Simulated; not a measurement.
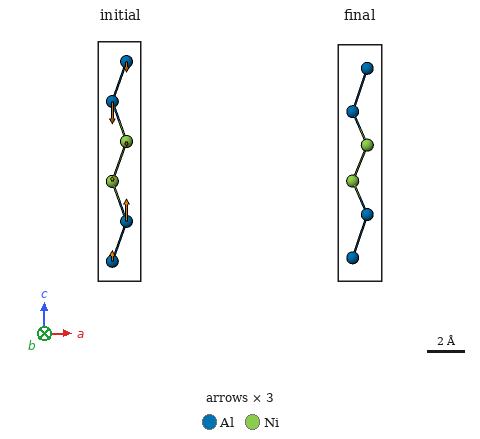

The structure of crystalline Al$_{2}$Ni (a generated structure, set up in P-3m1) (coarse preliminary run) before (left) and after (right) a relaxation, at one scale. The orange arrows give the displacements (the part carried along by the change of the cell is left out), 3 times their true length.

A ball-and-stick model of the cell of the calculation, seen along the b axis.

These are results of DFT PBE, scalar-relativistic, plane waves, PAW, not measurements.

Input
```yaml
crystal:
  lattice:
    - [2.69485888, 0.0, 0.0]
    - [-1.34742944, 2.33381625, 0.0]
    - [0.0, 0.0, 13.12981059]
  atoms:
    - { symbol: Al, position: [0.33333333, 0.66666667, 0.75] }
    - { symbol: Al, position: [0.33333333, 0.66666667, 0.08333333] }
    - { symbol: Al, position: [0.66666667, 0.33333333, 0.91666667] }
    - { symbol: Al, position: [0.66666667, 0.33333333, 0.25] }
    - { symbol: Ni, position: [0.33333333, 0.66666667, 0.41666667], spin: -2.0 }
    - { symbol: Ni, position: [0.66666667, 0.33333333, 0.58333333], spin: 2.0 }
basis:
  ecutwfc: 420
kpoints:
  mp_grid: { grid: [6, 6, 2] }
hamiltonian:
  xc: pbe
scf:
  occupations: { method: gaussian, width: 0.1 }
  lower_state_search: "off"
output:
  forces: true
  stress: true
  eigenvalues: true
  populations: true
magnetization:
  spin_polarized: true
relax:
  adjacent_minimum: "off"
  f_tol: 0.04
  max_steps: 70
  cell: { stress_tol: 0.4 }
```

Command:
```bash
dft run input.yaml --threads 1 --pin off --max-ram 2560MiB --backend cpu --events-out ev --progress --plain --runs-dir out
```

**Summarise the run.**

The largest moves relative to the cell, 0.42 Å, are those of Al1 and Al4. Al1 goes along −c. By element the largest moves are Al 0.42 Å, Ni 0.10 Å. The volume changes by +3.9 %, with a = b 2.695 → 2.765 Å (+2.6 %), c 13.130 → 12.949 Å (−1.4 %). Near-neighbour distances that change, for instance: Al2–Al3 2.685 → 3.028 Å, Al1–Ni6 2.685 → 2.431 Å, Al1–Al3 2.685 → 2.858 Å, Ni5–Ni6 2.685 → 2.534 Å. The space group stays P-3m1 (No. 164). The energy falls by 0.943 eV per cell of the calculation in 5 accepted moves (6 points after the start). The largest force component goes from 2.1 to 0.038 eV/Å. Pressure: 2.49 GPa at the start and 0.04 GPa at the end. The SCF was repeated once at an unchanged geometry on a basis and grid sized afresh for the cell, which shifted the energy by 1.9 meV per cell of the calculation at most. The program noted that the starting moments weren't kept. The run may lie on a higher electronic state than the lowest, so the end point isn't shown to be the ground-state structure. Cost: 49 s on 1 thread of Intel(R) Xeon(R) 6975P-C (Granite Rapids), on a shared host, peak memory 0.41 GiB.

Limits of the set-up: the k-point mesh is coarse for a cell with partly filled bands.
